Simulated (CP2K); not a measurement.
# NO2F (nitryl fluoride): r2SCAN/TZV2P-MOLOPT-SCAN-GTH (core potential)

What is the energy change on altering one bond length of NO2F (nitryl fluoride) at r2SCAN/TZV2P-MOLOPT-SCAN-GTH (core potential)? 

The calculation is run with CP2K 2026.2.

2 further runs of the same task are left out: 1 that didn't finish, 1 set aside as unsound or not needed.

## Step 1: The molecule

NO2F: 4 atoms, total charge 0, spin state singlet. As SMILES, `O=[N+]([O-])F`. Geometry: relaxed at PBE0-D4/def2-TZVP.

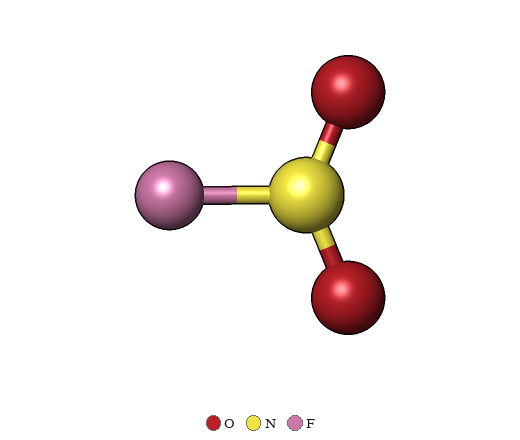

Viewed from a chosen angle; oxygen red, nitrogen yellow, fluorine pink.

## Step 2: The energy at r2SCAN/TZV2P-MOLOPT-SCAN-GTH (core potential)

The input, molecule.xyz:

```xyz
4

O      0.188290     0.469930     1.120250
N      0.079720    -0.071800     0.089140
O      0.476580    -1.068680    -0.376880
F     -0.744590     0.670550    -0.832510
```

The input, qs.inp:

```
&GLOBAL
 PROJECT_NAME qs
 RUN_TYPE ENERGY
 PRINT_LEVEL MEDIUM
&END

&FORCE_EVAL
 METHOD QS
 &DFT
  BASIS_SET_FILE_NAME BASIS_MOLOPT_UZH
  POTENTIAL_FILE_NAME POTENTIAL_UZH
  &QS
   METHOD GPW
   EPS_DEFAULT 1.0E-10
  &END
  &MGRID
   CUTOFF 550
   REL_CUTOFF 50
   NGRIDS 4
  &END
  ! no periodic images
  &POISSON
   PERIODIC NONE
   POISSON_SOLVER MULTIPOLE
  &END
  &SCF
   SCF_GUESS ATOMIC
   EPS_SCF 1.0E-06
   MAX_SCF 100
   ADDED_MOS 3
   &DIAGONALIZATION
    ALGORITHM STANDARD
   &END
   &MIXING
    METHOD BROYDEN_MIXING
    ALPHA 0.2
    NBUFFER 8
   &END
  &END
  ! exchange and correlation
  &XC
   &XC_FUNCTIONAL
    &MGGA_X_R2SCAN
    &END
    &MGGA_C_R2SCAN
    &END
   &END
  &END
  &PRINT
   &MOMENTS
    PERIODIC F
    REFERENCE COM
    MAX_MOMENT 1
   &END
   &MO ON
    ENERGIES T
    OCCUPATION_NUMBERS T
    NDIGITS 6
    &EACH
     QS_SCF 0
    &END
    ADD_LAST NUMERIC
   &END
   &HIRSHFELD OFF
   &END
  &END
 &END
 &SUBSYS
  &CELL
   ABC 8.2 8.7 9
   PERIODIC NONE
  &END
  &TOPOLOGY
   COORD_FILE_NAME molecule.xyz
   COORD_FILE_FORMAT XYZ
   &CENTER_COORDINATES
   &END
  &END
  &KIND O
   BASIS_SET TZV2P-MOLOPT-SCAN-GTH-q6
   POTENTIAL GTH-SCAN-q6
  &END
  &KIND N
   BASIS_SET TZV2P-MOLOPT-SCAN-GTH-q5
   POTENTIAL GTH-SCAN-q5
  &END
  &KIND F
   BASIS_SET TZV2P-MOLOPT-SCAN-GTH-q7
   POTENTIAL GTH-SCAN-q7
  &END
 &END
&END
```

The run is started by

```console
$ OMP_NUM_THREADS=1 cp2k.psmp -i qs.inp > qs.out 2>&1
```

The program printed:

```text
CP2K| version string:                                       CP2K version 2026.2
[...]
 GLOBAL| Method name                                                        CP2K
[...]
 GLOBAL| Run type                                                         ENERGY
[...]
 DFT| Spin restricted Kohn-Sham (RKS) calculation                            RKS
 DFT| Multiplicity                                                             1
[...]
 DFT| Charge                                                                   0
[...]
 FUNCTIONAL| MGGA_X_R2SCAN:
[...]
 FUNCTIONAL| MGGA_C_R2SCAN:
[...]
 QS| Method:                                                                 GPW
[...]
 QS| Density cutoff [a.u.]:                                                275.0
[...]
 QS| Relative density cutoff [a.u.]:                                        25.0
[...]
                             - Atoms:                                          4
[...]
                             - Spherical basis functions:                    116
[...]
 Number of electrons:                                                         24
[...]
     1 NoMix/Diag. 0.20E+00    1.2     0.69736564       -66.2271337473 -6.62E+01
[...]
    22 Broy./Diag. 0.20E+00    1.5     0.00000049       -65.9926144798  7.91E-07
  *** SCF run converged in    22 steps ***
[...]
  Overlap energy of the core charge distribution:               0.00000008100715
  Self energy of the core charge distribution:               -174.02815905296978
  Core Hamiltonian energy:                                     48.95375618777435
  Hartree energy:                                              73.12067772368604
  Exchange-correlation energy:                                -14.03888941932506
  Total energy:                                               -65.99261447982730
[...]
                     Mulliken Population Analysis
 #  Atom  Element  Kind  Atomic population                           Net charge
       1     O        1          6.217622                             -0.217622
       2     N        2          4.367510                              0.632490
       3     O        1          6.217077                             -0.217077
       4     F        3          7.197791                             -0.197791
 # Total charge                             24.000000                  0.000000
[...]
  Dipole moment [Debye]
    X=  0.2040977E+00 Y= -0.1835556E+00 Z=  0.2242816E+00  Total=      0.3544725
 ENERGY| Total FORCE_EVAL ( QS ) energy [hartree]            -65.992614479827296
[...]
```

Wall time 33 s (1 thread of Arm Neoverse V2, shared host); peak memory 1.4 GiB.

## Step 3: The distorted shape, same level

The input, molecule.xyz:

```xyz
4

O      0.311961     0.358556     1.258525
N      0.203391    -0.183174     0.227415
O      0.600251    -1.180054    -0.238605
F     -0.744590     0.670550    -0.832510
```

The input, gas.inp:

```
&FORCE_EVAL
  METHOD Quickstep
  &DFT
    BASIS_SET_FILE_NAME BASIS_MOLOPT_UZH
    POTENTIAL_FILE_NAME POTENTIAL_UZH
    &QS
      METHOD GPW
      EPS_DEFAULT 1.0E-10
    &END QS
    &MGRID
      CUTOFF 550
      REL_CUTOFF 50
      NGRIDS 4
    &END MGRID
    &POISSON
      PERIODIC NONE
      POISSON_SOLVER MULTIPOLE
    &END POISSON
    &SCF
      SCF_GUESS ATOMIC
      EPS_SCF 1.0E-06
      MAX_SCF 40
      &OT
        MINIMIZER DIIS
        PRECONDITIONER FULL_ALL
      &END OT
      &OUTER_SCF
        EPS_SCF 1.0E-06
        MAX_SCF 10
      &END OUTER_SCF
    &END SCF
    &XC
      &XC_FUNCTIONAL
        &MGGA_X_R2SCAN
        &END MGGA_X_R2SCAN
        &MGGA_C_R2SCAN
        &END MGGA_C_R2SCAN
      &END XC_FUNCTIONAL
    &END XC
    &PRINT
      &MOMENTS
        PERIODIC F
        REFERENCE COM
        MAX_MOMENT 1
      &END MOMENTS
      &MO_CUBES
        NLUMO 5
        NHOMO -1
        WRITE_CUBE F
      &END MO_CUBES
      &HIRSHFELD OFF
      &END HIRSHFELD
    &END PRINT
  &END DFT
  &SUBSYS
    &CELL
      ABC 8.3 8.9 9.1
      PERIODIC NONE
    &END CELL
    &TOPOLOGY
      COORD_FILE_NAME molecule.xyz
      COORD_FILE_FORMAT XYZ
      &CENTER_COORDINATES
      &END CENTER_COORDINATES
    &END TOPOLOGY
    &KIND O
      BASIS_SET TZV2P-MOLOPT-SCAN-GTH-q6
      POTENTIAL GTH-SCAN-q6
    &END KIND
    &KIND N
      BASIS_SET TZV2P-MOLOPT-SCAN-GTH-q5
      POTENTIAL GTH-SCAN-q5
    &END KIND
    &KIND F
      BASIS_SET TZV2P-MOLOPT-SCAN-GTH-q7
      POTENTIAL GTH-SCAN-q7
    &END KIND
  &END SUBSYS
&END FORCE_EVAL

&GLOBAL
  PROJECT_NAME gas
  RUN_TYPE ENERGY
  PRINT_LEVEL MEDIUM
&END GLOBAL
```

The run is started by

```console
$ OMP_NUM_THREADS=1 cp2k.psmp gas.inp > gas.out
```

The program printed:

```text
CP2K| version string:                                       CP2K version 2026.2
[...]
 GLOBAL| Method name                                                        CP2K
[...]
 GLOBAL| Run type                                                         ENERGY
[...]
 DFT| Spin restricted Kohn-Sham (RKS) calculation                            RKS
 DFT| Multiplicity                                                             1
[...]
 DFT| Charge                                                                   0
[...]
 FUNCTIONAL| MGGA_X_R2SCAN:
[...]
 FUNCTIONAL| MGGA_C_R2SCAN:
[...]
 QS| Method:                                                                 GPW
[...]
 QS| Density cutoff [a.u.]:                                                275.0
[...]
 QS| Relative density cutoff [a.u.]:                                        25.0
[...]
                             - Atoms:                                          4
[...]
                             - Spherical basis functions:                    116
[...]
 Number of electrons:                                                         24
[...]
     1 OT DIIS     0.15E+00    1.4     0.15079238       -63.3054642857 -6.33E+01
[...]
    34 OT DIIS     0.15E+00    1.6     0.00000073       -65.9870913511  1.46E-10
  *** SCF run converged in    34 steps ***
[...]
  Overlap energy of the core charge distribution:               0.00000008100690
  Self energy of the core charge distribution:               -174.02815905296978
  Core Hamiltonian energy:                                     48.66142503104245
  Hartree energy:                                              73.33277396067200
  Exchange-correlation energy:                                -13.95313137086129
  Total energy:                                               -65.98709135110971
[...]
                     Mulliken Population Analysis
 #  Atom  Element  Kind  Atomic population                           Net charge
       1     O        1          6.160268                             -0.160268
       2     N        2          4.396055                              0.603945
       3     O        1          6.162774                             -0.162774
       4     F        3          7.280903                             -0.280903
 # Total charge                             24.000000                 -0.000000
[...]
  Dipole moment [Debye]
    X=  0.9382936E+00 Y= -0.8416640E+00 Z=  0.1046538E+01  Total=      1.6383026
[...]
 WARNING : did not converge in ot_eigensolver
 number of iterations          299  exceeded maximum
 current gradient / target gradient   1.8135203035444492E-003  /    1.0000000000000001E-005
[...]
 HOMO - LUMO gap [eV] :    5.071790
 ENERGY| Total FORCE_EVAL ( QS ) energy [hartree]            -65.987091351109711
[...]
```

It took 58 s on 1 thread of Arm Neoverse V2, shared host; peak memory 0.89 GiB.

## Step 4: Outcome

Level: r2SCAN/TZV2P-MOLOPT-SCAN-GTH (core potential).

```
                                                         quantity         value
                                        first shape: total energy  -65.99261 Eh
                                       first shape: dipole moment        0.35 D
                                         first shape: HOMO energy      -8.95 eV
                                         first shape: LUMO energy      -3.53 eV
                                       first shape: HOMO–LUMO gap       5.42 eV
                                    distorted shape: total energy  -65.98709 Eh
                                   distorted shape: dipole moment        1.64 D
                                     distorted shape: HOMO energy      -9.23 eV
                                     distorted shape: LUMO energy      -4.15 eV
                                   distorted shape: HOMO–LUMO gap       5.07 eV
energy change with the N2–F4 bond stretched from 1.442 to 1.659 Å      0.150 eV
```

In words: With the N2–F4 bond stretched from 1.442 to 1.659 Å the energy rises by 0.15 eV (14.5 kJ/mol). The first shape isn't relaxed at this level, so the change isn't measured from a minimum.
